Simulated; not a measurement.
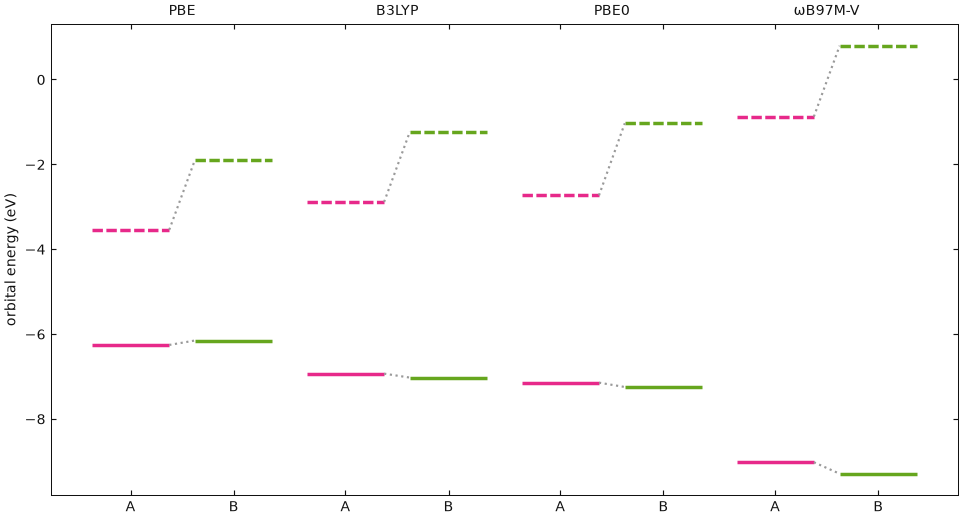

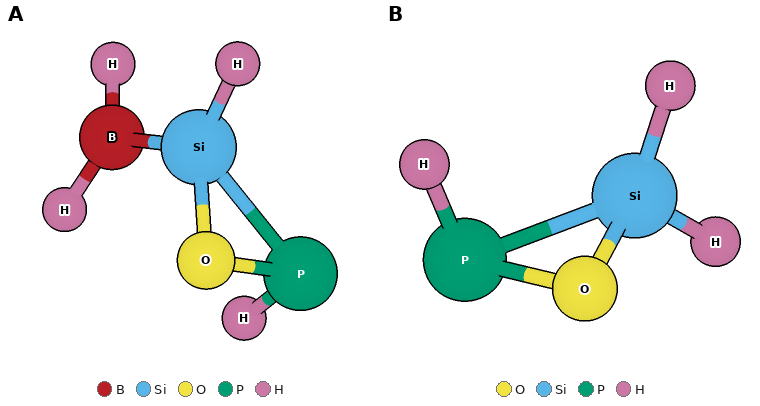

One change: A, BSiPH₄O (SMILES B[Si@H]1OP1), becomes B, SiPH₃O (SMILES O1[SiH2]P1). BH₂ on Si is replaced by H. HOMO (solid) and LUMO (dashed) computed in def2-TZVPP at PBE0-D4/def2-TZVP geometries, both minima by their frequencies, gas phase. Empty levels above zero depend strongly on the basis.

Question: What does the change do to HOMO and LUMO?

Answer: PBE: the HOMO rises by 0.10 eV, the LUMO rises by 1.65 eV, and the separation goes from 2.71 to 4.26 eV. B3LYP: the HOMO falls by 0.09 eV, the LUMO rises by 1.66 eV, and the separation goes from 4.05 to 5.80 eV. PBE0: the HOMO falls by 0.10 eV, the LUMO rises by 1.70 eV, and the separation goes from 4.41 to 6.22 eV. ωB97M-V: the HOMO falls by 0.27 eV, the LUMO rises by 1.67 eV, and the separation goes from 8.15 to 10.09 eV.

Question: Do the functionals agree on the effect?

Answer: Not on every direction; the HOMO shift lies between −0.27 and 0.10 eV and the LUMO shift between 1.65 and 1.70 eV, while the separations themselves differ by up to 5.8 eV between functionals.
